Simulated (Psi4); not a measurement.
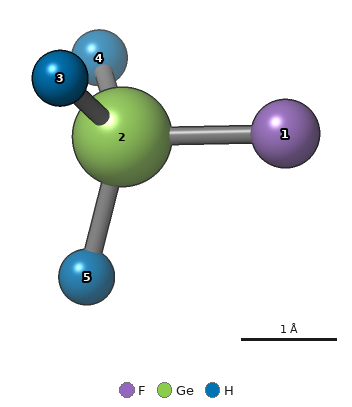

The input geometry (ball-and-stick view, seen at a tilt; atoms are numbered from 1 in the order of the input). Sticks mark near contacts. Bond lengths as drawn: F–Ge 1.74 Å and Ge–H 1.53 Å.

# Single-point calculation, with input and output: GeH3F

- system: GeH3F
- method: B3LYP/6-31G*, RKS (Psi4 1.11)

The geometry comes from this level: PBE0-D4/def2-TZVP.

## The input (fgeh3.in)
```
memory 1600 mb

molecule mol {
  F     -1.046500     0.474300     1.162200
  Ge     0.068200    -0.041600    -0.072800
  H      1.331000    -0.512000     0.658600
  H     -0.627800    -1.178000    -0.831200
  H      0.325100     1.183600    -0.958100
  symmetry c1
}

set {
  basis                6-31G*
  puream               true
  e_convergence        1e-09
  d_convergence        1e-08
  scf_type             pk
  dft_radial_points    99
  dft_spherical_points 590
}

e_tot, wfn = energy('b3lyp', return_wfn=True)
oeprop(wfn, 'MULLIKEN_CHARGES', 'LOWDIN_CHARGES', 'QUADRUPOLE')
print_variables()
```

Hardware: 1 thread of Intel Xeon @ 2.50GHz (Skylake/Cascade Lake), 176 GiB of memory available, shared host.

Run as:
```bash
psi4 -n 1 fgeh3.in fgeh3.out
```

## Log
```
Psi4 1.11 release

   => Loading Basis Set <=

    Name: 6-31G*
    Role: ORBITAL
    Keyword: BASIS

         ---------------------------------------------------------
                                   SCF
                              RKS Reference
                        1 Threads,   1525 MiB Core
         ---------------------------------------------------------

  ==> Geometry <==

    Molecular point group: c1
    Full point group: C1

    Geometry (in Angstrom), charge = 0, multiplicity = 1:

       Center              X                  Y                   Z               Mass
    ------------   -----------------  -----------------  -----------------  -----------------
         F           -0.902622384689     0.417751258966     1.000031571182    18.998403162730
         GE           0.212077615311    -0.098148741034    -0.234968428818    73.921177761000
         H            1.474877615311    -0.568548741034     0.496431571182     1.007825032230
         H           -0.483922384689    -1.234548741034    -0.993368428818     1.007825032230
         H            0.468977615311     1.127051258966    -1.120268428818     1.007825032230

  Running in c1 symmetry.

  Rotational constants: A =      2.57310  B =      0.33096  C =      0.33096 [cm^-1]
  Rotational constants: A =  77139.63251  B =   9921.99569  C =   9921.84618 [MHz]
  Nuclear repulsion =  126.699029936138061

  Charge       = 0
  Multiplicity = 1
  Electrons    = 44
  Nalpha       = 22
  Nbeta        = 22

  ==> Algorithm <==

  SCF Algorithm Type is PK.
  DIIS enabled.
  MOM disabled.
  Fractional occupation disabled.
  Guess Type is SAD.
  Energy threshold   = 1.00e-09
  Density threshold  = 1.00e-08
  Integral threshold = 1.00e-12

  ==> Primary Basis <==

  Basis Set: 6-31G*
    Blend: 6-31G*
    Number of shells: 24
    Number of basis functions: 52
    Number of Cartesian functions: 56
    Spherical Harmonics?: true
    Max angular momentum: 2

  ==> DFT Potential <==

   => LibXC <=

    Version 7.1.2

   => Composite Functional: B3LYP <=

    B3LYP Hyb-GGA Exchange-Correlation Functional

    Deriv               =              1
    GGA                 =           TRUE
    Meta                =          FALSE

    Exchange Hybrid     =           TRUE
    MP2 Hybrid          =          FALSE

   => Exchange Functionals <=

    0.0800   Slater exchange
    0.7200         Becke 88

   => Exact (HF) Exchange <=

    0.2000               HF

   => Correlation Functionals <=

    0.1900   Vosko, Wilk & Nusair (VWN5_RPA)
    0.8100   Lee, Yang & Parr

   => LibXC Density Thresholds  <==

    XC_HYB_GGA_XC_B3LYP:  1.00E-15

   => Molecular Quadrature <=

    Radial Scheme          =       TREUTLER
    Pruning Scheme         =           NONE
    Nuclear Scheme         =       TREUTLER

    Blocking Scheme        =         OCTREE
    BS radius alpha        =              1
    Pruning alpha          =              1
    Radial Points          =             99
    Spherical Points       =            590
    Total Points           =         280190
    Total Blocks           =           2086
    Max Points             =            256
    Max Functions          =             51
    Weights Tolerance      =       1.00E-15

  ==> Integral Setup <==

  Using in-core PK algorithm.
   Calculation information:
      Number of atoms:                   5
      Number of AO shells:              24
      Number of primitives:             70
      Number of atomic orbitals:        56
      Number of basis functions:        52

      Integral cutoff                 1.00e-12
      Number of threads:                 1

  Performing in-core PK
  Using 1900262 doubles for integral storage.
  We computed 44018 shell quartets total.
  Whereas there are 45150 unique shell quartets.

  ==> DiskJK: Disk-Based J/K Matrices <==

    J tasked:                  Yes
    K tasked:                  Yes
    wK tasked:                  No
    Memory [MiB]:              803
    Schwarz Cutoff:          1E-12

  Cached 100.0% of DFT collocation blocks in 0.333 [GiB].

  Minimum eigenvalue in the overlap matrix is 4.4358801605E-02.
  Reciprocal condition number of the overlap matrix is 1.2673452425E-02.
    Using symmetric orthogonalization.

  ==> Pre-Iterations <==

  SCF Guess: Superposition of Atomic Densities via on-the-fly atomic UHF (no occupation information).

   -------------------------
    Irrep   Nso     Nmo
   -------------------------
     A         52      52
   -------------------------
    Total      52      52
   -------------------------

  ==> Iterations <==

                        Total Energy        Delta E     RMS |[F,P]|

   @RKS iter SAD: -2174.99792145193942   -2.17500e+03   0.00000e+00
   @RKS iter   1: -2177.04420164383782   -2.04628e+00   5.15553e-02 ADIIS/DIIS
   @RKS iter   2: -2174.99208656445899    2.05212e+00   9.06545e-02 ADIIS/DIIS
   @RKS iter   3: -2178.36983832304486   -3.37775e+00   1.04030e-02 ADIIS/DIIS
   @RKS iter   4: -2178.41510179039005   -4.52635e-02   2.05243e-03 ADIIS/DIIS
   @RKS iter   5: -2178.41858140716840   -3.47962e-03   3.65678e-04 ADIIS/DIIS
   @RKS iter   6: -2178.41865231367183   -7.09065e-05   1.52812e-05 DIIS
   @RKS iter   7: -2178.41865262059127   -3.06919e-07   3.57248e-06 DIIS
   @RKS iter   8: -2178.41865263633235   -1.57411e-08   4.36453e-07 DIIS
   @RKS iter   9: -2178.41865263649288   -1.60526e-10   4.96339e-08 DIIS
   @RKS iter  10: -2178.41865263649652   -3.63798e-12   7.16001e-09 DIIS
  Energy and wave function converged.

  ==> Post-Iterations <==

   Electrons on quadrature grid:
      Ntotal   =   43.9999994585 ; deviation = -5.415e-07

    Orbital Energies [Eh]
    ---------------------

    Doubly Occupied:

       1A   -398.759516     2A    -49.836047     3A    -44.359999
       4A    -44.359379     5A    -44.359378     6A    -24.649156
       7A     -6.268798     8A     -4.441235     9A     -4.438199
      10A     -4.438199    11A     -1.256209    12A     -1.242913
      13A     -1.242912    14A     -1.239970    15A     -1.239970
      16A     -1.117095    17A     -0.573771    18A     -0.414944
      19A     -0.405124    20A     -0.405115    21A     -0.336644
      22A     -0.336623

    Virtual:

      23A     -0.008150    24A      0.056512    25A      0.077939
      26A      0.077984    27A      0.135086    28A      0.164864
      29A      0.164866    30A      0.243938    31A      0.454621
      32A      0.454647    33A      0.574208    34A      0.574221
      35A      0.697014    36A      0.983855    37A      1.080534
      38A      1.080584    39A      1.311238    40A      1.311246
      41A      1.351343    42A      1.787364    43A      1.882068
      44A      1.882075    45A      1.970428    46A      1.970430
      47A      2.397369    48A      3.278371    49A      3.278387
      50A      3.397744    51A      3.397763    52A      3.492885

    Final Occupation by Irrep:
              A
    DOCC [    22 ]
    NA   [    22 ]
    NB   [    22 ]

  @RKS Final Energy: -2178.41865263649652

   => Energetics <=

    Nuclear Repulsion Energy =            126.6990299361380607
    One-Electron Energy =               -3287.3913778123214797
    Two-Electron Energy =                1055.2519058041059452
    DFT Exchange-Correlation Energy =     -72.9782105644195696
    Empirical Dispersion Energy =           0.0000000000000000
    VV10 Nonlocal Energy =                  0.0000000000000000
    Total Energy =                      -2178.4186526364969723

Computation Completed

Properties will be evaluated at   0.000000,   0.000000,   0.000000 [a0]

Properties computed using the SCF density matrix

 Multipole Moments:

 ------------------------------------------------------------------------------------
     Multipole            Electronic (a.u.)      Nuclear  (a.u.)        Total (a.u.)
 ------------------------------------------------------------------------------------

 L = 1.  Multiply by 2.5417464519 to convert [e a0] to [Debye]
 Dipole X            :          0.2923171            0.2320869            0.5244039
 Dipole Y            :         -0.1347296           -0.1077987           -0.2425283
 Dipole Z            :         -0.3242816           -0.2568343           -0.5811160
 Magnitude           :                                                    0.8194603

 ------------------------------------------------------------------------------------

	total time  =          7 seconds =       0.12 minutes

Properties will be evaluated at   0.000000,   0.000000,   0.000000 [a0]
OEProp: No title given, name of density matrix used for the following properties is 'SCF density'

 Multipole Moments:

 ------------------------------------------------------------------------------------
     Multipole            Electronic (a.u.)      Nuclear  (a.u.)        Total (a.u.)
 ------------------------------------------------------------------------------------

 L = 1.  Multiply by 2.5417464519 to convert [e a0] to [Debye]
 Dipole X            :          0.2923171            0.2320869            0.5244039
 Dipole Y            :         -0.1347296           -0.1077987           -0.2425283
 Dipole Z            :         -0.3242816           -0.2568343           -0.5811160
 Magnitude           :                                                    0.8194603

 L = 2.  Multiply by 1.3450342976 to convert [e a0^2] to [Debye ang]
 Quadrupole XX       :        -58.7868952           40.7143910          -18.0725043
 Quadrupole XY       :         13.8015479          -13.4710629            0.3304850
 Quadrupole XZ       :         33.0410165          -32.2501405            0.7908760
 Quadrupole YY       :        -35.3540979           17.8428592          -17.5112387
 Quadrupole YZ       :        -15.2910578           14.9248214           -0.3662363
 Quadrupole ZZ       :        -65.5710663           47.3363212          -18.2347450
 Traceless XX        :         -5.5495421            5.4165339           -0.1330083
 Traceless YY        :         17.8832553          -17.4549980            0.4282573
 Traceless ZZ        :        -12.3337131           12.0384641           -0.2952490

 ------------------------------------------------------------------------------------
  Mulliken Charges: (a.u.)
   Center  Symbol    Alpha    Beta     Spin     Total
       1     F     4.70665  4.70665  0.00000 -0.41329
       2    GE    15.83396 15.83396  0.00000  0.33209
       3     H     0.48647  0.48647  0.00000  0.02706
       4     H     0.48647  0.48647  0.00000  0.02706
       5     H     0.48646  0.48646  0.00000  0.02709

   Total alpha = 22.00000, Total beta = 22.00000, Total charge =  0.00000

  Lowdin Charges: (a.u.)
   Center  Symbol    Alpha    Beta     Spin     Total
       1     F     4.63735  4.63735  0.00000 -0.27471
       2    GE    15.89371 15.89371  0.00000  0.21259
       3     H     0.48965  0.48965  0.00000  0.02070
       4     H     0.48965  0.48965  0.00000  0.02070
       5     H     0.48964  0.48964  0.00000  0.02072

  Total alpha = 22.00000, Total beta = 22.00000, Total charge =  0.00000

  Variable Map:
  ----------------------------------------------------------------------------
  "CURRENT ENERGY"              =>   -2178.418652636497
  "CURRENT REFERENCE ENERGY"    =>   -2178.418652636497
  "DD SOLVATION ENERGY"         =>       0.000000000000
  "DFT FUNCTIONAL TOTAL ENERGY" =>   -2178.418652636497
  "DFT TOTAL ENERGY"            =>   -2178.418652636497
  "DFT VV10 ENERGY"             =>       0.000000000000
  "DFT XC ENERGY"               =>     -72.978210564420
  "GRID ELECTRONS ALPHA"        =>      21.999999729235
  "GRID ELECTRONS BETA"         =>      21.999999729235
  "GRID ELECTRONS TOTAL"        =>      43.999999458469
  "NUCLEAR REPULSION ENERGY"    =>     126.699029936138
  "ONE-ELECTRON ENERGY"         =>   -3287.391377812321
  "PCM POLARIZATION ENERGY"     =>       0.000000000000
  "PE ENERGY"                   =>       0.000000000000
  "SCF ITERATION ENERGY"        =>   -2178.418652636497
  "SCF ITERATIONS"              =>      10.000000000000
  "SCF TOTAL ENERGY"            =>   -2178.418652636497
  "TWO-ELECTRON ENERGY"         =>    1055.251905804106
  "XC GRID RADIAL POINTS"       =>      99.000000000000
  "XC GRID SPHERICAL POINTS"    =>     590.000000000000
  "XC GRID TOTAL POINTS"        =>  280190.000000000000

  Array Variable Map:
  ----------------------------------------------------------------------------
  "CURRENT DIPOLE"              =>       0.524403930890 ... -0.581115950420 1 by 3
  "DIPOLE"                      =>       0.524403930890 ... -0.581115950420 1 by 3
  "QUADRUPOLE"                  =>     -18.072504255257 ... -18.234745044945 1 by 6
  "SCF DIPOLE"                  =>       0.524403930890 ... -0.581115950420 1 by 3
  "SCF TOTAL ENERGIES"          =>   -2174.997921451939 ... -2178.418652636497 1 by 11

    Psi4 run time: 0:00:07.32
```

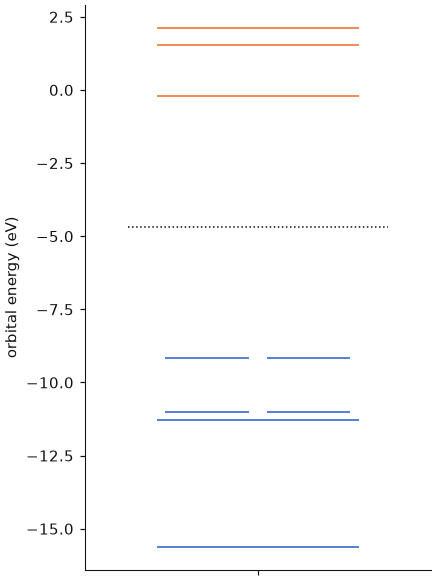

Orbital energies near the frontier; the dotted line parts filled from empty levels, and levels within 0.02 eV of each other stand side by side. Highest filled −9.16 eV, lowest empty −0.22 eV, 8.94 eV apart.

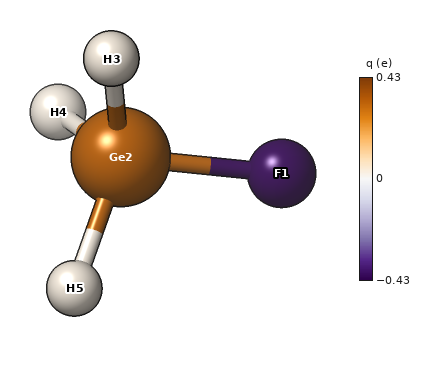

Mulliken charges, as the colour of each atom (ball-and-stick view, seen at a tilt; atoms are numbered from 1 in the order of the input). By element: F −0.41, Ge +0.33 and H +0.03 e.

## Results in brief

```csv
quantity,value
outcome,converged
total energy,−2178.418653 hartree
basis functions,52
HOMO,−9.16 eV
LUMO,−0.22 eV
dipole moment,2.08 D
wall time,9 s
peak memory,0.6 GiB
```
